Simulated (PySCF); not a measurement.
C4H5NOS: NMR shielding calculation

The run: NMR shielding calculation of C4H5NOS. Method and program: GIAO PBE0/pcSseg-1 NMR shielding, non-relativistic, gas phase (PySCF 2.14.0).

The geometry comes from this level: GFN2-xTB. Figures and captions count atoms from 1; the log counts them from 0 in places.

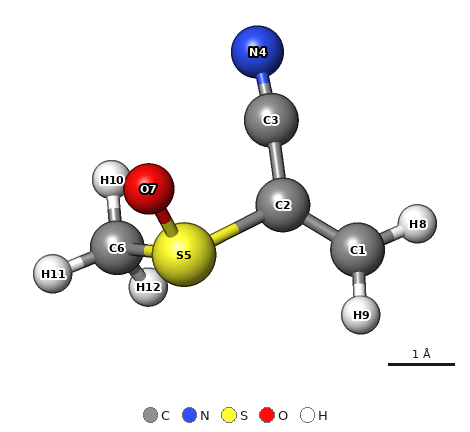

Fig. 1: The input geometry (ball-and-stick view, seen at a tilt; atoms are numbered from 1 in the order of the input).

## Input file
```
{"job": {"xc": "PBE0", "basis": "pcSseg-1", "kind": "nmr", "pop": false}, "charge": 0, "multiplicity": 1}
C      1.939207    -0.247919    -0.716785
C      0.885054    -0.222907     0.087995
C      0.848373     0.372072     1.357894
N      0.747944     0.869909     2.386639
S     -0.686348    -1.064389    -0.450184
C     -1.700193     0.473733    -0.318843
O     -1.099040    -1.919112     0.652538
H      2.882505     0.200966    -0.447922
H      1.880396    -0.725784    -1.680341
H     -1.673556     0.839295     0.702587
H     -2.718489     0.212996    -0.590203
H     -1.304655     1.210454    -1.009402
```

The first line tells a small driver script what to run in PySCF; the rest is the geometry in Å.

Run on 1 CPU thread, shared host.

Launch command:
```bash
OMP_NUM_THREADS=1 python <driver script> task.json out
```

## Log
```
coarse grid: 11216 points
cycle   1  E = -682.7384204698  dE =  1.270e+00  |g| = 9.562e-01  |ddm| = 3.541e+00
cycle   2  E = -681.5908472962  dE =  1.148e+00  |g| = 2.500e+00  |ddm| = 4.422e+00
cycle   3  E = -682.9137848966  dE = -1.323e+00  |g| = 2.091e-01  |ddm| = 3.777e+00
cycle   4  E = -682.9209909663  dE = -7.206e-03  |g| = 1.365e-01  |ddm| = 3.994e-01
cycle   5  E = -682.9248241223  dE = -3.833e-03  |g| = 4.996e-02  |ddm| = 1.625e-01
cycle   6  E = -682.9253235819  dE = -4.995e-04  |g| = 1.576e-02  |ddm| = 4.775e-02
cycle   7  E = -682.9253763918  dE = -5.281e-05  |g| = 2.402e-03  |ddm| = 1.573e-02
cycle   8  E = -682.9253776605  dE = -1.269e-06  |g| = 8.047e-04  |ddm| = 3.795e-03
final grid: 105640 points
cycle   9  E = -682.9788607454  dE = -1.584e-05  |g| = 1.026e-02  |ddm| = 3.085e-02
cycle  10  E = -682.9788169656  dE =  4.378e-05  |g| = 1.765e-02  |ddm| = 3.100e-02
cycle  11  E = -682.9788828134  dE = -6.585e-05  |g| = 2.970e-03  |ddm| = 2.234e-02
cycle  12  E = -682.9788844951  dE = -1.682e-06  |g| = 4.254e-04  |ddm| = 2.766e-03
cycle  13  E = -682.9788845208  dE = -2.568e-08  |g| = 2.850e-04  |ddm| = 5.520e-04
cycle  14  E = -682.9788845383  dE = -1.749e-08  |g| = 5.577e-05  |ddm| = 2.746e-04
cycle  15  E = -682.9788845389  dE = -6.398e-10  |g| = 1.701e-05  |ddm| = 6.920e-05
```

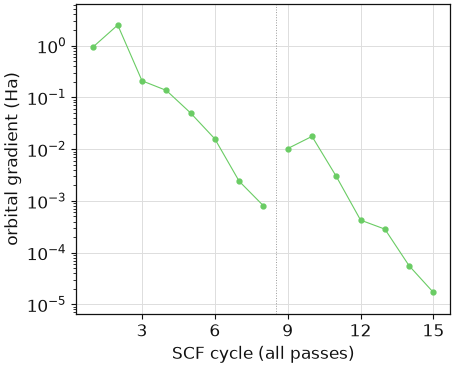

Fig. 2: Convergence of the self-consistent field: orbital gradient against the SCF cycle. The dotted line marks the change from a coarse to the final integration grid. The first 8 cycles use a coarse grid, the final grid takes over at cycle 9, and the field converges after 15 cycles in all.

```
converged SCF energy = -682.9788845389

GIAO shielding tensors (ppm)
atom      isotropic    diamagn.    paramagn.     s11        s22        s33       span
  0 C       46.003     249.783    -203.780    -74.497     47.307    165.198    239.695
  1 C       38.298     266.953    -228.655    -71.297     62.573    123.618    194.915
  2 C       68.417     259.230    -190.813    -45.033    -39.347    289.632    334.665
  3 N      -70.354     340.132    -410.486   -229.473   -200.097    218.508    447.981
  4 S      140.695    1051.884    -911.189    -55.140     85.707    391.519    446.659
  5 C      139.549     255.330    -115.781    104.869    129.235    184.543     79.674
  6 O      239.302     394.950    -155.648      8.739    248.945    460.223    451.484
  7 H       25.101      28.488      -3.387     21.389     24.379     29.535      8.146
  8 H       25.162      29.654      -4.493     21.534     24.653     29.297      7.763
  9 H       28.245      31.901      -3.656     25.119     28.540     31.076      5.957
 10 H       28.958      29.308      -0.350     26.210     26.799     33.866      7.656
 11 H       30.006      31.432      -1.426     26.671     28.046     35.301      8.630
```

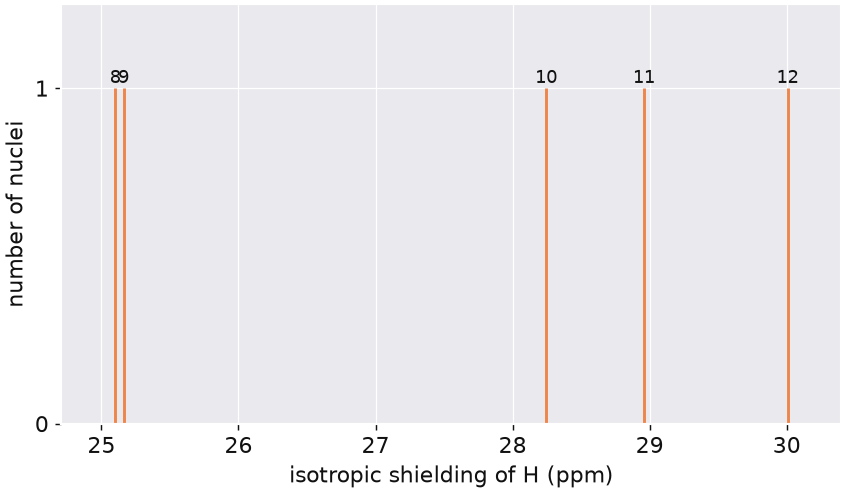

Fig. 3: Isotropic shieldings of the hydrogen nuclei in this fixed geometry, labelled by atom number; shielding grows to the right, so chemical shift grows to the left. The least shielded is H8 (25.1 ppm), the most shielded H12 (30.0 ppm).

## Summary

```tsv
quantity	value
outcome	converged
total energy	−682.978885 hartree
HOMO	−7.38 eV
LUMO	−2.13 eV
dipole moment	5.34 D
isotropic shielding, C	38.3 to 139.5 ppm
isotropic shielding, N	−70.4 ppm
isotropic shielding, S	140.7 ppm
isotropic shielding, O	239.3 ppm
isotropic shielding, H	25.1 to 30.0 ppm
wall time	13 s
peak memory	0.75 GiB
```

Hardware used: one thread of Arm Neoverse V1. The machine was shared with other jobs.
